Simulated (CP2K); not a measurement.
**C4H6 (SMILES CC#CC) at r2SCAN/cc-pVDZ**

What is the energy change on altering one bond length of C4H6 at r2SCAN/cc-pVDZ? 

The results are computed with CP2K 2026.2.

2 further runs of the same task are left out: 2 that didn't finish.

## (1) The structure to begin with

The species is C4H6 (10 atoms), meant as a singlet with charge 0. As SMILES, `CC#CC`. The shape is that of a PBE0-D4/def2-TZVP optimisation.

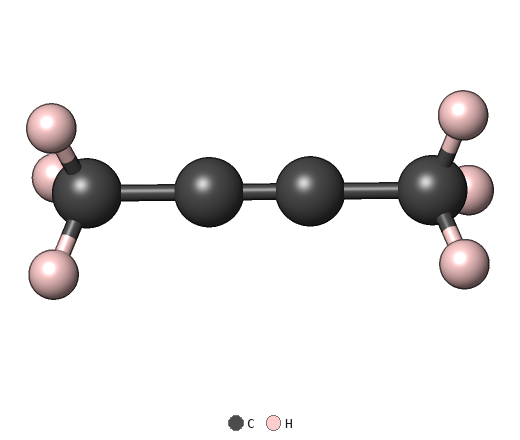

The structure, seen from a chosen angle (carbon dark grey, hydrogen pink).

## (2) The energy at r2SCAN/cc-pVDZ

molecule.xyz reads:

```xyz
10

C     -0.988400     1.211300    -1.318100
C     -0.283900     0.351000    -0.385600
C      0.299800    -0.361500     0.386500
C      1.005100    -1.221500     1.318700
H     -1.555600     0.623200    -2.044200
H     -1.691300     1.865400    -0.795800
H     -0.291300     1.844700    -1.872600
H      2.083000    -1.195200     1.139600
H      0.830200    -0.909200     2.351500
H      0.675500    -2.259300     1.223000
```

run.inp reads:

```
&FORCE_EVAL
  METHOD Quickstep
  &DFT
    BASIS_SET_FILE_NAME ./cc_pvdz.basis
    POTENTIAL_FILE_NAME POTENTIAL
    CHARGE 0
    MULTIPLICITY 1
    &QS
      METHOD GAPW
      EPS_DEFAULT 1.0E-10
    &END QS
    &MGRID
      CUTOFF 280
      REL_CUTOFF 50
      NGRIDS 4
    &END MGRID
    &POISSON
      PERIODIC NONE
      POISSON_SOLVER MULTIPOLE
    &END POISSON
    &SCF
      SCF_GUESS ATOMIC
      EPS_SCF 1.0E-06
      MAX_SCF 40
      &OT ON
        MINIMIZER CG
        PRECONDITIONER FULL_ALL
      &END OT
      &OUTER_SCF
        EPS_SCF 1.0E-06
        MAX_SCF 10
      &END OUTER_SCF
    &END SCF
    &XC
      &XC_FUNCTIONAL
        &MGGA_X_R2SCAN
        &END MGGA_X_R2SCAN
        &MGGA_C_R2SCAN
        &END MGGA_C_R2SCAN
      &END XC_FUNCTIONAL
    &END XC
    &PRINT
      &MOMENTS
        PERIODIC F
        REFERENCE COM
        MAX_MOMENT 1
      &END MOMENTS
      &MO_CUBES
        NLUMO 3
        NHOMO -1
        WRITE_CUBE F
      &END MO_CUBES
      &LOWDIN ON
      &END LOWDIN
      &HIRSHFELD OFF
      &END HIRSHFELD
    &END PRINT
  &END DFT
  &SUBSYS
    &CELL
      ABC [angstrom] 10.8 11.1 11.4
      PERIODIC NONE
    &END CELL
    &TOPOLOGY
      COORD_FILE_NAME molecule.xyz
      COORD_FILE_FORMAT XYZ
      &CENTER_COORDINATES
      &END CENTER_COORDINATES
    &END TOPOLOGY
    &KIND C
      BASIS_SET cc-pVDZ
      POTENTIAL ALL
      LEBEDEV_GRID 194
      RADIAL_GRID 100
    &END KIND
    &KIND H
      BASIS_SET cc-pVDZ
      POTENTIAL ALL
      LEBEDEV_GRID 194
      RADIAL_GRID 100
    &END KIND
  &END SUBSYS
&END FORCE_EVAL
&GLOBAL
  PROJECT_NAME run
  RUN_TYPE ENERGY
  PRINT_LEVEL MEDIUM
&END GLOBAL
```

Run with:

```
OMP_NUM_THREADS=1 cp2k.psmp run.inp > run.out
```

Standard output:

```text
CP2K| version string:                                       CP2K version 2026.2
[...]
 GLOBAL| Method name                                                        CP2K
[...]
 GLOBAL| Run type                                                         ENERGY
[...]
 DFT| Spin restricted Kohn-Sham (RKS) calculation                            RKS
 DFT| Multiplicity                                                             1
[...]
 DFT| Charge                                                                   0
[...]
 FUNCTIONAL| MGGA_X_R2SCAN:
[...]
 FUNCTIONAL| MGGA_C_R2SCAN:
[...]
 QS| Method:                                                                GAPW
[...]
 QS| Density cutoff [a.u.]:                                                140.0
[...]
 QS| Relative density cutoff [a.u.]:                                        25.0
[...]
                             - Atoms:                                         10
[...]
                             - Spherical basis functions:                     86
[...]
 Number of electrons:                                                         30
[...]
     1 OT CG       0.15E+00    1.7     0.54990342      -140.3433685748 -1.40E+02
[...]
     6 OT CG       0.18E+00    1.8     0.00000029      -155.8788711513 -1.44E-10
  *** SCF run converged in     6 steps ***
[...]
  Overlap energy of the core charge distribution:               0.00007129636434
  Self energy of the core charge distribution:               -124.91383022942121
  Core Hamiltonian energy:                                    -26.39819027900368
  Hartree energy:                                              50.98492524476874
  Exchange-correlation energy:                                 -9.34335188601019
[...]
                     Mulliken Population Analysis
 #  Atom  Element  Kind  Atomic population                           Net charge
       1     C        1          6.003646                             -0.003646
       2     C        1          6.194604                             -0.194604
       3     C        1          6.194525                             -0.194525
       4     C        1          6.003663                             -0.003663
       5     H        2          0.933986                              0.066014
       6     H        2          0.933963                              0.066037
       7     H        2          0.933982                              0.066018
       8     H        2          0.933756                              0.066244
       9     H        2          0.933971                              0.066029
      10     H        2          0.933905                              0.066095
 # Total charge                             30.000000                 -0.000000
[...]
  Dipole moment [Debye]
    X=  0.2904331E-02 Y= -0.1708896E-02 Z=  0.1729446E-02  Total=      0.0037877
[...]
 WARNING : did not converge in ot_eigensolver
 number of iterations          299  exceeded maximum
 current gradient / target gradient   5.4953528806344281E-005  /    1.0000000000000001E-005
[...]
 HOMO - LUMO gap [eV] :    7.171207
 ENERGY| Total FORCE_EVAL ( QS ) energy [hartree]           -155.878871151293879
[...]
```

It took 2.2 min on 1 thread of Arm Neoverse V2, shared host; peak memory 0.84 GiB.

## (3) The distorted shape, same level

molecule.xyz reads:

```xyz
10

C     -1.833776     2.243631    -2.437069
C     -0.283900     0.351000    -0.385600
C      0.299800    -0.361500     0.386500
C      1.005100    -1.221500     1.318700
H     -2.400976     1.655531    -3.163169
H     -2.536676     2.897731    -1.914769
H     -1.136676     2.877031    -2.991569
H      2.083000    -1.195200     1.139600
H      0.830200    -0.909200     2.351500
H      0.675500    -2.259300     1.223000
```

job.inp reads:

```
&GLOBAL
    PROJECT job
    RUN_TYPE ENERGY
    PRINT_LEVEL MEDIUM
&END GLOBAL

&FORCE_EVAL
    METHOD Quickstep
    &DFT
        BASIS_SET_FILE_NAME ./cc_pvdz.basis
        POTENTIAL_FILE_NAME POTENTIAL
        &QS
            METHOD GAPW
            EPS_DEFAULT 1.0E-10
        &END QS
        ! real-space grids
        &MGRID
            CUTOFF 280
            REL_CUTOFF 50
            NGRIDS 4
        &END MGRID
        ! cluster boundary conditions
        &POISSON
            PERIODIC NONE
            POISSON_SOLVER MULTIPOLE
        &END POISSON
        ! self-consistent field
        &SCF
            SCF_GUESS ATOMIC
            EPS_SCF 1.0E-07
            MAX_SCF 40
            &OT
                MINIMIZER CG
                PRECONDITIONER FULL_SINGLE_INVERSE
            &END OT
            &OUTER_SCF
                EPS_SCF 1.0E-07
                MAX_SCF 10
            &END OUTER_SCF
        &END SCF
        ! exchange and correlation
        &XC
            &XC_FUNCTIONAL
                &MGGA_X_R2SCAN
                &END MGGA_X_R2SCAN
                &MGGA_C_R2SCAN
                &END MGGA_C_R2SCAN
            &END XC_FUNCTIONAL
        &END XC
        ! extra output
        &PRINT
            &MOMENTS
                PERIODIC F
                REFERENCE COM
                MAX_MOMENT 1
            &END MOMENTS
            &MO_CUBES
                NLUMO 3
                NHOMO -1
                WRITE_CUBE F
            &END MO_CUBES
            &LOWDIN ON
            &END LOWDIN
            &HIRSHFELD OFF
            &END HIRSHFELD
        &END PRINT
    &END DFT
    &SUBSYS
        ! vacuum box
        &CELL
            ABC 11.6 12.2 12.5
            PERIODIC NONE
        &END CELL
        &TOPOLOGY
            COORD_FILE_NAME molecule.xyz
            COORD_FILE_FORMAT XYZ
            &CENTER_COORDINATES
            &END CENTER_COORDINATES
        &END TOPOLOGY
        &KIND C
            BASIS_SET cc-pVDZ
            POTENTIAL ALL
            LEBEDEV_GRID 194
            RADIAL_GRID 100
        &END KIND
        &KIND H
            BASIS_SET cc-pVDZ
            POTENTIAL ALL
            LEBEDEV_GRID 194
            RADIAL_GRID 100
        &END KIND
    &END SUBSYS
&END FORCE_EVAL
```

Run with:

```
OMP_NUM_THREADS=1 cp2k.psmp job.inp > job.out
```

Standard output (excerpt; [...] marks lines left out):

```text
CP2K| version string:                                       CP2K version 2026.2
[...]
 GLOBAL| Method name                                                        CP2K
[...]
 GLOBAL| Run type                                                         ENERGY
[...]
 DFT| Spin restricted Kohn-Sham (RKS) calculation                            RKS
 DFT| Multiplicity                                                             1
[...]
 DFT| Charge                                                                   0
[...]
 FUNCTIONAL| MGGA_X_R2SCAN:
[...]
 FUNCTIONAL| MGGA_C_R2SCAN:
[...]
 QS| Method:                                                                GAPW
[...]
 QS| Density cutoff [a.u.]:                                                140.0
[...]
 QS| Relative density cutoff [a.u.]:                                        25.0
[...]
                             - Atoms:                                         10
[...]
                             - Spherical basis functions:                     86
[...]
 Number of electrons:                                                         30
[...]
     1 OT CG       0.80E-01    1.6     0.44100817      -144.3318513885 -1.44E+02
[...]
    34 OT CG       0.61E-02    1.8     0.00000005      -155.6435529106 -8.53E-13
  *** SCF run converged in    34 steps ***
[...]
  Overlap energy of the core charge distribution:               0.00007094022051
  Self energy of the core charge distribution:               -124.91383022942121
  Core Hamiltonian energy:                                    -26.82523411949091
  Hartree energy:                                              51.49249404019587
  Exchange-correlation energy:                                 -9.11144169305403
[...]
                     Mulliken Population Analysis
 #  Atom  Element  Kind  Atomic population                           Net charge
       1     C        1          6.069039                             -0.069039
       2     C        1          6.521795                             -0.521795
       3     C        1          5.927690                              0.072310
       4     C        1          5.978807                              0.021193
       5     H        2          0.900483                              0.099517
[...]
 HOMO - LUMO gap [eV] :    0.234297
 ENERGY| Total FORCE_EVAL ( QS ) energy [hartree]           -155.643552910635776
[...]
```

It took 7.1 min on 1 thread of Arm Neoverse V2, shared host; peak memory 0.89 GiB.

## (4) What came out

Level: r2SCAN/cc-pVDZ.

| quantity | value |
| --- | --- |
| first shape: total energy | -155.87887 Eh |
| first shape: dipole moment | 0.00 D |
| first shape: HOMO energy | -5.97 eV |
| first shape: LUMO energy | 1.20 eV |
| first shape: HOMO–LUMO gap | 7.17 eV |
| distorted shape: total energy | -155.64355 Eh |
| distorted shape: dipole moment | 2.65 D |
| distorted shape: HOMO energy | -5.86 eV |
| distorted shape: LUMO energy | -5.62 eV |
| distorted shape: HOMO–LUMO gap | 0.23 eV |
| energy change with the C1–C2 bond stretched from 1.451 to 3.193 Å | 6.403 eV |

One bond (distorted shape) is far stretched, which a spin-restricted single reference describes badly; a broken-symmetry solution may lie lower. With the C1–C2 bond stretched from 1.451 to 3.193 Å the energy rises by 6.40 eV (148 kcal/mol). The first shape isn't relaxed at this level, so the change isn't measured from a minimum. A restricted reference can't describe the breaking bond well at this length.
